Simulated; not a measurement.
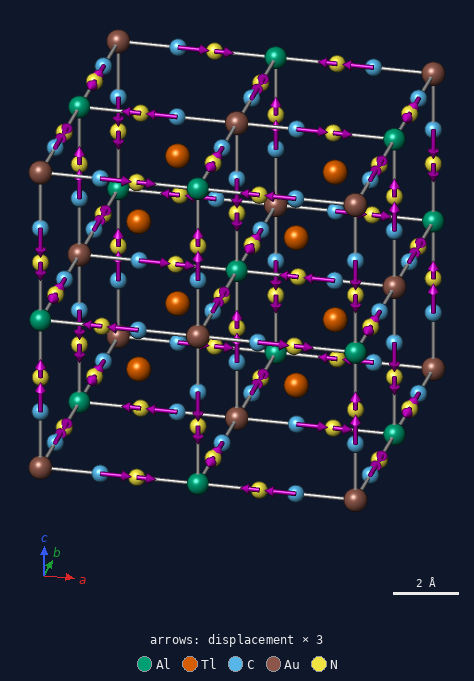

A relaxation of a crystal of AlTl$_{2}$AuC$_{6}$N$_{6}$ (a generated structure, set up in Fm-3m) (coarse preliminary run). The starting structure is drawn; purple arrows show the displacements (the part carried along by the change of the cell is left out), 3 times their true length.

A ball-and-stick model of the conventional cell (4 times the calculation's cell), seen from a free direction. Lengths and directions refer to the drawn axes.

Computed with an electronic-structure code, DFT PBE, scalar-relativistic, plane waves, PAW.

Input
```yaml
crystal:
  lattice:
    - [0.0, 5.0495, 5.0495]
    - [5.0495, 0.0, 5.0495]
    - [5.0495, 5.0495, 0.0]
  atoms:
    - { symbol: Al, position: [0.5, 0.5, 0.5] }
    - { symbol: Tl, position: [0.25, 0.25, 0.25] }
    - { symbol: Tl, position: [0.75, 0.75, 0.75] }
    - { symbol: C, position: [0.81017923, 0.18982077, 0.18982077] }
    - { symbol: C, position: [0.18982077, 0.81017923, 0.18982077] }
    - { symbol: C, position: [0.18982077, 0.18982077, 0.81017923] }
    - { symbol: C, position: [0.18982077, 0.81017923, 0.81017923] }
    - { symbol: C, position: [0.81017923, 0.18982077, 0.81017923] }
    - { symbol: C, position: [0.81017923, 0.81017923, 0.18982077] }
    - { symbol: Au, position: [0.0, 0.0, 0.0], spin: 1.0 }
    - { symbol: "N", position: [0.69432617, 0.30567383, 0.30567383] }
    - { symbol: "N", position: [0.30567383, 0.69432617, 0.30567383] }
    - { symbol: "N", position: [0.30567383, 0.30567383, 0.69432617] }
    - { symbol: "N", position: [0.30567383, 0.69432617, 0.69432617] }
    - { symbol: "N", position: [0.69432617, 0.30567383, 0.69432617] }
    - { symbol: "N", position: [0.69432617, 0.69432617, 0.30567383] }
basis:
  ecutwfc: 420
kpoints:
  mp_grid: { grid: [4, 4, 4] }
hamiltonian:
  xc: pbe
scf:
  occupations: { method: gaussian, width: 0.1 }
  lower_state_search: "off"
output:
  forces: true
  stress: true
  eigenvalues: true
  populations: true
magnetization:
  spin_polarized: true
relax:
  adjacent_minimum: "off"
  f_tol: 0.04
  max_steps: 70
  cell: { stress_tol: 0.4 }
```

Command:
```bash
dft run input.yaml --threads 1 --pin off --max-ram 2560MiB --backend cpu --events-out ev --progress --plain --runs-dir out
```

Which element moves most?

Answer. Carbon: up to 0.34 Å, against 0.21 Å for nitrogen.

Describe the change and its energy.

Answer. The largest moves relative to the cell, 0.34 Å, are those of C4, C5, C6, C7, C8 and C9. C4 goes along +a. By element the largest moves are C 0.34 Å, N 0.21 Å. Tl and Al and Au stay in place. The volume changes by +37.4 %, with a = b = c 10.099 → 11.226 Å (+11.2 %). Near-neighbour distances that change, for instance: C4–Au10 1.917 → 2.470 Å, Al1–N11 1.963 → 1.970 Å. The space group stays Fm-3m (No. 225). Over 6 accepted moves (8 points after the start) the energy falls by 490 meV per atom. The largest force component goes from 4.9 to 0.031 eV/Å. Pressure: 15.97 GPa at the start and −0.18 GPa at the end. At 2 points the geometry stayed and the basis and grid were re-selected for the new cell (energy shift of 31.2 meV per atom at most each time). The program noted that the starting moments weren't kept. Cost: 65 s on 1 thread of AMD EPYC 9R45 96-Core Processor (Zen 5) (shared host), peak memory 0.88 GiB.
